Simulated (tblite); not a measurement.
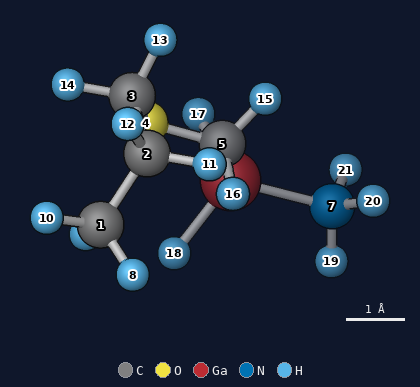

The starting structure (ball-and-stick view, seen at a tilt; atoms are numbered from 1 in the order of the input). Sticks mark near contacts. Bond lengths as drawn: C–C 1.48 to 1.52 Å, C–Ga 1.99 Å, C–H 1.09 to 1.14 Å, C–O 1.37 to 1.38 Å, Ga–H 1.60 to 1.64 Å, Ga–N 1.89 Å and H–N 1.03 to 1.07 Å.

## C4H14GaNO: geometry relaxation (part 1 of 4)

System: C4H14GaNO.
Method: GFN2-xTB geometry optimisation, gas phase (tblite 0.8.0).

It belongs to a series of runs on one base structure; here: CH2 inserted into a C-C bond.

The input:
```
{"job": {"kind": "relax", "xc": "GFN2-xTB", "basis": "xTB"}, "charge": 0, "multiplicity": 1}
C     -2.580100    -0.165900    -1.058100
C     -2.324600    -0.464300     0.370300
C     -1.579100     0.660800     1.068000
O     -0.368100     0.982100     0.514800
C      0.546800    -0.056900     0.542200
Ga     2.226800     0.616600    -0.295200
N      3.663700    -0.617800    -0.262100
H     -2.560300    -1.093000    -1.647000
H     -1.823000     0.543800    -1.447200
H     -3.633000     0.262700    -1.131700
H     -1.866400    -1.463000     0.547400
H     -3.328100    -0.535200     0.892400
H     -1.564400     0.469200     2.166200
H     -2.246100     1.567800     0.922600
H      0.777300    -0.464700     1.525800
H      0.111400    -0.853200    -0.119900
H      2.720300     1.975500     0.469700
H      1.895000     1.050800    -1.803800
H      4.038800    -0.713200    -1.225000
H      3.432200    -1.533100     0.151500
H      4.451900    -0.152000     0.282600
```

The first line tells a small driver script what to run in tblite; the rest is the geometry in Å.

Machine: 1 CPU thread, shared host.

Run as:
```bash
OMP_NUM_THREADS=1 python <driver script> task.json out
```

Log:
```
step      E/eV     max force
  0    -648.04387    3.611
  1    -648.54596    2.623
  2    -648.75940    1.604
  3    -648.90094    0.706
  4    -648.98642    0.644
  5    -649.03578    0.574
  6    -649.06807    0.338
  7    -649.08824    0.259
  8    -649.10128    0.206
  9    -649.10766    0.178
 10    -649.11409    0.180
 11    -649.12132    0.177
 12    -649.12772    0.190
 13    -649.13312    0.261
 14    -649.13829    0.248
 15    -649.14328    0.145
 16    -649.14749    0.166
 17    -649.15130    0.149
 18    -649.15580    0.219
 19    -649.16176    0.233
 20    -649.16970    0.234
 21    -649.18076    0.281
 22    -649.19744    0.380
 23    -649.21960    0.428
 24    -649.24239    0.476
 25    -649.26077    0.319
 26    -649.26974    0.174
 27    -649.27451    0.181
 28    -649.27843    0.282
 29    -649.28191    0.193
 30    -649.28504    0.125
 31    -649.28714    0.173
 32    -649.29078    0.214
 33    -649.29529    0.232
 34    -649.30062    0.177
 35    -649.30530    0.147
 36    -649.30914    0.139
 37    -649.31249    0.156
 38    -649.31568    0.133
 39    -649.31874    0.131
 40    -649.32166    0.122
 41    -649.32499    0.226
 42    -649.32881    0.217
 43    -649.33393    0.133
 44    -649.33606    0.120
 45    -649.33887    0.114
 46    -649.34122    0.142
 47    -649.34387    0.113
 48    -649.34607    0.095
 49    -649.34811    0.099
 50    -649.35013    0.113
 51    -649.35208    0.120
 52    -649.35368    0.115
 53    -649.35535    0.115
 54    -649.35701    0.081
 55    -649.35810    0.074
 56    -649.35954    0.069
 57    -649.36078    0.101
 58    -649.36183    0.093
 59    -649.36253    0.054
 60    -649.36301    0.050
 61    -649.36342    0.044
 62    -649.36388    0.059
 63    -649.36445    0.056
 64    -649.36505    0.055
 65    -649.36563    0.064
 66    -649.36622    0.061
 67    -649.36693    0.057
 68    -649.36767    0.060
 69    -649.36831    0.050
 70    -649.36887    0.051
 71    -649.36949    0.060
 72    -649.37027    0.065
 73    -649.37107    0.059
 74    -649.37169    0.054
 75    -649.37217    0.050
 76    -649.37260    0.044
 77    -649.37300    0.043
 78    -649.37335    0.044
 79    -649.37370    0.050
 80    -649.37417    0.053
 81    -649.37488    0.065
 82    -649.37571    0.057
 83    -649.37650    0.066
 84    -649.37732    0.058
 85    -649.37847    0.083
 86    -649.38005    0.115
 87    -649.38184    0.099
 88    -649.38310    0.093
 89    -649.38395    0.064
 90    -649.38467    0.067
 91    -649.38602    0.067
 92    -649.38707    0.057
 93    -649.38839    0.057
 94    -649.38916    0.067
 95    -649.38984    0.072
 96    -649.39098    0.106
 97    -649.39297    0.101
 98    -649.39697    0.148
 99    -649.39934    0.129
100    -649.40112    0.084
101    -649.40237    0.064
102    -649.40307    0.053
103    -649.40361    0.042
104    -649.40397    0.037
105    -649.40433    0.036
106    -649.40456    0.031
107    -649.40473    0.031
108    -649.40492    0.025
109    -649.40511    0.026
110    -649.40531    0.028
111    -649.40553    0.045
112    -649.40580    0.053
113    -649.40609    0.046
114    -649.40638    0.042
115    -649.40663    0.038
116    -649.40688    0.043
117    -649.40722    0.051
118    -649.40764    0.053
119    -649.40811    0.064
120    -649.40859    0.056
121    -649.40907    0.054
122    -649.40958    0.076
123    -649.41006    0.059
124    -649.41042    0.074
125    -649.41078    0.047
126    -649.41110    0.042
127    -649.41155    0.044
128    -649.41187    0.038
129    -649.41229    0.033
130    -649.41262    0.032
131    -649.41290    0.032
132    -649.41309    0.032
133    -649.41320    0.021
134    -649.41326    0.019
135    -649.41330    0.015
136    -649.41333    0.012
137    -649.41336    0.012
138    -649.41338    0.011
139    -649.41341    0.013
140    -649.41343    0.014
141    -649.41346    0.016
142    -649.41349    0.014
143    -649.41354    0.020
144    -649.41359    0.020
145    -649.41364    0.017
146    -649.41369    0.015
147    -649.41373    0.016
148    -649.41376    0.017
149    -649.41380    0.015
150    -649.41383    0.015
151    -649.41387    0.011
152    -649.41390    0.012
153    -649.41394    0.013
154    -649.41398    0.013
155    -649.41402    0.014
156    -649.41405    0.012
157    -649.41407    0.010
```

Trajectory as extended XYZ (Å, eV, eV/Å), 39 of the 158 frames kept, from step=0 to step=157:
```
21
Properties=species:S:1:pos:R:3:forces:R:3 step=0 energy=-648.04387
C    -2.5801   -0.1659   -1.0581   -1.0530   0.4070  -1.4240
C    -2.3246   -0.4643    0.3703   -1.2300  -1.2430   2.0110
C    -1.5791    0.6608    1.0680   -1.9990   0.9090   0.4880
O    -0.3681    0.9821    0.5148    0.4660   1.4300   0.2180
C     0.5468   -0.0569    0.5422    1.0040  -1.5330  -1.2630
Ga    2.2268    0.6166   -0.2952   -1.9860   2.9950  -0.3580
N     3.6637   -0.6178   -0.2621    2.3760  -0.4290   0.2030
H    -2.5603   -1.0930   -1.6470   -0.0100   0.4090  -0.0460
H    -1.8230    0.5438   -1.4472   -0.5670  -0.3950   0.0790
H    -3.6330    0.2627   -1.1317    1.4600  -0.2420  -0.3340
H    -1.8664   -1.4630    0.5474    0.0410   0.6300  -0.2080
H    -3.3281   -0.5352    0.8924    0.9140  -0.0500  -0.2600
H    -1.5644    0.4692    2.1662    0.4120  -0.0290  -0.3100
H    -2.2461    1.5678    0.9226    0.7560  -0.5310   0.1970
H     0.7773   -0.4647    1.5258   -0.6760  -0.2900   0.6580
H     0.1114   -0.8532   -0.1199    0.3500  -0.3040   0.6300
H     2.7203    1.9755    0.4697    0.1630  -0.6590  -0.3220
H     1.8950    1.0508   -1.8038    0.4500  -0.2680   0.2550
H     4.0388   -0.7132   -1.2250   -0.2490  -0.2720   0.5660
H     3.4322   -1.5331    0.1515    0.3860   0.2800  -0.2630
H     4.4519   -0.1520    0.2826   -1.0050  -0.8130  -0.5180
21
Properties=species:S:1:pos:R:3:forces:R:3 step=4 energy=-648.98642
C    -2.6019   -0.1788   -1.0682   -0.0390  -0.0210  -0.0040
C    -2.3674   -0.4797    0.4072    0.0640   0.1380  -0.0010
C    -1.6247    0.6807    1.0792    0.2940   0.0690  -0.0460
O    -0.3447    1.0072    0.5462   -0.0470  -0.4000  -0.0960
C     0.5781   -0.1171    0.5182   -0.3410   0.0040   0.2940
Ga    2.0811    0.8436   -0.3217   -0.3880  -0.1670   0.0620
N     3.7274   -0.6320   -0.2640   -0.4190   0.2910  -0.0820
H    -2.5651   -1.0769   -1.6698   -0.0340  -0.1540  -0.1120
H    -1.8610    0.5187   -1.4440    0.1730   0.0120  -0.0140
H    -3.5763    0.2736   -1.1772   -0.2080   0.1560  -0.2130
H    -1.8496   -1.4304    0.5406    0.0920   0.0870   0.0450
H    -3.3276   -0.5565    0.9129   -0.0720  -0.1330   0.1340
H    -1.5299    0.4726    2.1548    0.0530   0.0040   0.0560
H    -2.2257    1.5799    0.9361    0.0380   0.1550   0.0930
H     0.7113   -0.4871    1.5484   -0.1680  -0.1750   0.0340
H     0.1228   -0.9118   -0.0854    0.0640  -0.2160   0.0990
H     2.7446    1.9393    0.4524    0.3430   0.4780   0.2630
H     1.9358    1.0360   -1.8092    0.0950   0.1200  -0.5380
H     4.0448   -0.7475   -1.2207    0.1510  -0.1280   0.0220
H     3.4695   -1.5291    0.1376    0.1390  -0.0050  -0.0410
H     4.4496   -0.1878    0.2901    0.2090  -0.1130   0.0420
21
Properties=species:S:1:pos:R:3:forces:R:3 step=8 energy=-649.10128
C    -2.6133   -0.1807   -1.0756    0.0020   0.0500   0.0040
C    -2.3771   -0.4661    0.4111   -0.0540   0.0180  -0.0550
C    -1.6198    0.6910    1.0824   -0.1060  -0.0290  -0.0180
O    -0.3490    0.9751    0.5324   -0.0560  -0.0720  -0.1080
C     0.5540   -0.1513    0.5458    0.0950  -0.1180   0.0130
Ga    1.9958    0.9042   -0.3230    0.2060  -0.0080  -0.0070
N     3.7093   -0.6075   -0.2704    0.0730  -0.0510  -0.0080
H    -2.5741   -1.0856   -1.6821   -0.0590   0.0500   0.1210
H    -1.8500    0.5054   -1.4431    0.0490  -0.0760  -0.0040
H    -3.5818    0.2939   -1.2201    0.0300  -0.0110  -0.0370
H    -1.8320   -1.4040    0.5448    0.0150   0.0920  -0.0180
H    -3.3299   -0.5790    0.9352    0.0420   0.0060  -0.0250
H    -1.5118    0.4754    2.1581    0.0040   0.0060  -0.0140
H    -2.2072    1.6047    0.9557    0.0600   0.0710   0.0660
H     0.6657   -0.5239    1.5729   -0.0820  -0.0770   0.1320
H     0.1338   -0.9642   -0.0603   -0.0030  -0.1280   0.0350
H     2.7900    1.9850    0.4727   -0.1050   0.0240  -0.1000
H     1.9620    1.0503   -1.8750   -0.0040   0.0890   0.0700
H     4.0649   -0.7693   -1.2097    0.0120   0.0810  -0.0200
H     3.4956   -1.5203    0.1254   -0.1190   0.0160   0.0190
H     4.4658   -0.2160    0.2867   -0.0010   0.0670  -0.0470
21
Properties=species:S:1:pos:R:3:forces:R:3 step=12 energy=-649.12772
C    -2.6165   -0.1705   -1.0773   -0.0050  -0.0440   0.0110
C    -2.3877   -0.4550    0.4055   -0.0010   0.0370   0.0790
C    -1.6283    0.6915    1.0786    0.1520   0.0520  -0.0110
O    -0.3569    0.9424    0.5045    0.1290  -0.0260   0.0410
C     0.5596   -0.1818    0.5592   -0.0360   0.0050   0.0090
Ga    2.0183    0.8942   -0.3203   -0.1530  -0.1000   0.0510
N     3.7146   -0.6063   -0.2741    0.0120   0.0510  -0.0290
H    -2.5902   -1.0849   -1.6609   -0.0320  -0.0910  -0.0390
H    -1.8315    0.4880   -1.4456   -0.0060  -0.0060  -0.0270
H    -3.5813    0.3020   -1.2381    0.0260   0.1110  -0.0070
H    -1.8236   -1.3795    0.5402    0.0020  -0.0040  -0.0450
H    -3.3293   -0.5838    0.9352   -0.1370  -0.0020   0.0020
H    -1.5084    0.4758    2.1537    0.0180  -0.0270  -0.0360
H    -2.1888    1.6257    0.9741    0.0430  -0.0070  -0.0340
H     0.6376   -0.5468    1.6008   -0.0280   0.0630  -0.0990
H     0.1419   -1.0039   -0.0433    0.1070  -0.0670   0.0640
H     2.7782    2.0095    0.4583   -0.0760  -0.0050  -0.0480
H     1.9658    1.0766   -1.8756   -0.0120   0.0200   0.1400
H     4.0727   -0.7570   -1.2132   -0.0150  -0.0240  -0.0460
H     3.4744   -1.5117    0.1254   -0.0070   0.0570  -0.0270
H     4.4705   -0.2076    0.2763    0.0170   0.0080   0.0530
21
Properties=species:S:1:pos:R:3:forces:R:3 step=17 energy=-649.15130
C    -2.6227   -0.1711   -1.0798    0.0130   0.0160  -0.0030
C    -2.3998   -0.4382    0.4095    0.0400  -0.0090  -0.0880
C    -1.6095    0.6989    1.0715   -0.0330  -0.0540  -0.0290
O    -0.3360    0.9152    0.4852   -0.0440  -0.0810   0.0030
C     0.5635   -0.2183    0.5721    0.0220  -0.0330   0.0490
Ga    1.9967    0.8686   -0.2997    0.0560   0.1380  -0.0030
N     3.7232   -0.5872   -0.2858   -0.0450   0.0400  -0.0060
H    -2.6197   -1.1011   -1.6461   -0.0720   0.0560   0.0110
H    -1.8186    0.4612   -1.4554    0.0180  -0.0600  -0.0360
H    -3.5659    0.3405   -1.2552    0.0180   0.0170   0.0200
H    -1.8228   -1.3569    0.5278   -0.0690  -0.0550   0.0410
H    -3.3501   -0.5805    0.9319    0.1070   0.0970  -0.0160
H    -1.4917    0.4704    2.1434    0.0680   0.0220  -0.0120
H    -2.1501    1.6443    0.9768    0.0400   0.0240  -0.0590
H     0.6090   -0.5554    1.6170    0.0710  -0.0190   0.1030
H     0.1763   -1.0656   -0.0132   -0.0550  -0.0060  -0.0210
H     2.7380    2.0263    0.4332   -0.0910  -0.0510   0.0690
H     1.9605    1.1036   -1.8366   -0.0920  -0.0630  -0.0010
H     4.0769   -0.7523   -1.2248    0.0180   0.0190   0.0070
H     3.4564   -1.4836    0.1148    0.0120   0.0040  -0.0080
H     4.4775   -0.2016    0.2769    0.0170  -0.0010  -0.0210
21
Properties=species:S:1:pos:R:3:forces:R:3 step=21 energy=-649.18076
C    -2.6286   -0.1651   -1.0935    0.0490   0.0100   0.0070
C    -2.3970   -0.4229    0.3901   -0.0130  -0.0060   0.1610
C    -1.5845    0.6924    1.0513    0.1920   0.0710  -0.0490
O    -0.3108    0.8597    0.4577    0.2130  -0.0670  -0.0230
C     0.5787   -0.2804    0.6076    0.1370  -0.0100   0.0130
Ga    1.9675    0.8610   -0.2646   -0.0880  -0.0370  -0.0890
N     3.7190   -0.5401   -0.3044    0.1320  -0.1360   0.0270
H    -2.6950   -1.1080   -1.6296   -0.0960   0.0390  -0.0860
H    -1.7894    0.4014   -1.4896    0.0680  -0.0160  -0.1000
H    -3.5372    0.4081   -1.2616    0.0230  -0.0080   0.0120
H    -1.8571   -1.3603    0.5283    0.0290  -0.0490  -0.0360
H    -3.3391   -0.5270    0.9194   -0.1930   0.0340   0.0890
H    -1.4424    0.4706    2.1241   -0.1200   0.0260  -0.0780
H    -2.0746    1.6653    0.9440   -0.0720  -0.0790   0.0060
H     0.6141   -0.5697    1.6729   -0.0310  -0.0560  -0.1280
H     0.2068   -1.1413    0.0247   -0.0510   0.0600   0.1910
H     2.6431    2.0356    0.4458    0.0390   0.1260   0.2480
H     1.9021    1.1067   -1.7844   -0.1240  -0.0760  -0.1360
H     4.0861   -0.7369   -1.2321   -0.0110   0.1180  -0.0780
H     3.4410   -1.4342    0.0917   -0.1080  -0.0620   0.0520
H     4.4882   -0.1979    0.2660    0.0260   0.1180  -0.0050
21
Properties=species:S:1:pos:R:3:forces:R:3 step=25 energy=-649.26077
C    -2.6245   -0.1540   -1.1186   -0.0770  -0.0390   0.0710
C    -2.3898   -0.3992    0.3761   -0.0590   0.0400  -0.0990
C    -1.4900    0.6827    0.9908   -0.0930  -0.0870   0.0030
O    -0.2072    0.7390    0.4056    0.0110   0.3180   0.0270
C     0.6554   -0.4056    0.6820   -0.0040  -0.0130  -0.1150
Ga    1.8942    0.8678   -0.2206    0.0890  -0.1270   0.0290
N     3.7408   -0.4802   -0.3329   -0.0020   0.0560  -0.0010
H    -2.8791   -1.0861   -1.6212    0.0320   0.0440   0.0010
H    -1.7275    0.2633   -1.5856   -0.1380  -0.0960   0.1080
H    -3.4565    0.5360   -1.2626    0.1720   0.0440  -0.0140
H    -1.9355   -1.3866    0.5280   -0.0240   0.2100  -0.0170
H    -3.3435   -0.3913    0.9142    0.1080  -0.0320  -0.0480
H    -1.3695    0.4852    2.0657   -0.0840   0.0270   0.0770
H    -1.9400    1.6763    0.8623    0.0700  -0.1370  -0.0630
H     0.6352   -0.6155    1.7606   -0.0150  -0.0640  -0.0030
H     0.2401   -1.2718    0.1515    0.0640  -0.1810   0.1330
H     2.4505    2.0707    0.5626    0.0080  -0.0190   0.0700
H     1.7288    1.0700   -1.7278   -0.0660  -0.0030  -0.1570
H     4.1006   -0.6703   -1.2659   -0.0540   0.0350   0.0320
H     3.3915   -1.3544    0.0579    0.1070   0.0390  -0.0350
H     4.5170   -0.1591    0.2416   -0.0460  -0.0140   0.0030
21
Properties=species:S:1:pos:R:3:forces:R:3 step=29 energy=-649.28191
C    -2.6319   -0.1551   -1.1218    0.0160   0.0190  -0.0300
C    -2.3907   -0.3865    0.3651    0.0130  -0.0090   0.0420
C    -1.4717    0.6753    0.9774    0.0030   0.0530   0.0280
O    -0.1824    0.7270    0.4042   -0.0210  -0.1810   0.0630
C     0.6691   -0.4345    0.6925   -0.0220   0.0070   0.0320
Ga    1.8913    0.8543   -0.2111    0.0140  -0.0020  -0.0810
N     3.7432   -0.4554   -0.3403   -0.0170   0.0140   0.0090
H    -2.9237   -1.0779   -1.6178   -0.0450   0.0160   0.0180
H    -1.7253    0.2157   -1.5959    0.0570  -0.0280   0.0020
H    -3.4182    0.5798   -1.2665   -0.0060   0.0670  -0.0470
H    -1.9540   -1.3721    0.5248    0.0730  -0.0470  -0.0110
H    -3.3358   -0.3614    0.9084   -0.0390  -0.0110   0.0350
H    -1.3637    0.4909    2.0576   -0.0820  -0.0020   0.0100
H    -1.9006    1.6686    0.8323   -0.0540   0.0850  -0.0360
H     0.6389   -0.6311    1.7760    0.0290   0.0280  -0.0340
H     0.2566   -1.3271    0.1993   -0.0090   0.0350   0.0130
H     2.4011    2.0716    0.5965    0.0160  -0.1020  -0.0160
H     1.6780    1.0611   -1.7265    0.0120  -0.0180   0.0210
H     4.0975   -0.6474   -1.2737   -0.0140   0.0580  -0.0260
H     3.3930   -1.3303    0.0451    0.0560  -0.0200  -0.0050
H     4.5205   -0.1485    0.2379    0.0180   0.0400   0.0150
```

Run time: the GFN2-xTB geometry optimisation behind this (21 atoms in its input) took 1.2 s on one thread of Arm Neoverse V1, with a peak memory of 0.18 GiB. The machine was shared with other jobs, which can slow a run.
